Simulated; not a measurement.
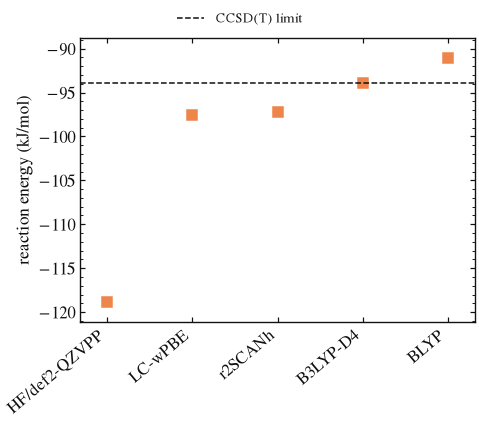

Electronic reaction energy of GaSi₂H₇O (O[SiH]([SiH3])[GaH2]) + HCl (Cl) → Si₂H₅OCl (O[SiH]([SiH3])Cl) + GaH₃ ([GaH3]) (SMILES in brackets) at several levels (functionals in def2-TZVPP unless a basis is named), isolated molecules at PBE0-D4 triple-zeta geometries, minima by their frequencies, no zero-point or thermal terms. The line is frozen-core CCSD(T) at the basis limit (MP2 extrapolated from triple and quadruple zeta, plus CCSD(T) less MP2 in a smaller set). No dispersion term is added to LC-wPBE, r2SCANh and BLYP.

Q: What range do the values span, the line included?

A: From −118.9 kJ/mol (HF/def2-QZVPP) to −91.0 kJ/mol (BLYP).

Q: Give the values.

A:
```tsv
level	kJ/mol	less CCSD(T) limit
HF/def2-QZVPP	−118.9	−25.0
LC-wPBE	−97.5	−3.7
r2SCANh	−97.2	−3.3
B3LYP-D4	−93.9	0.0
BLYP	−91.0	2.8
CCSD(T) limit	−93.9	0.0
```

Caveats: no scalar relativity up to krypton; outer-core shells are correlated without core-valence functions, which makes the correlated values less sure.
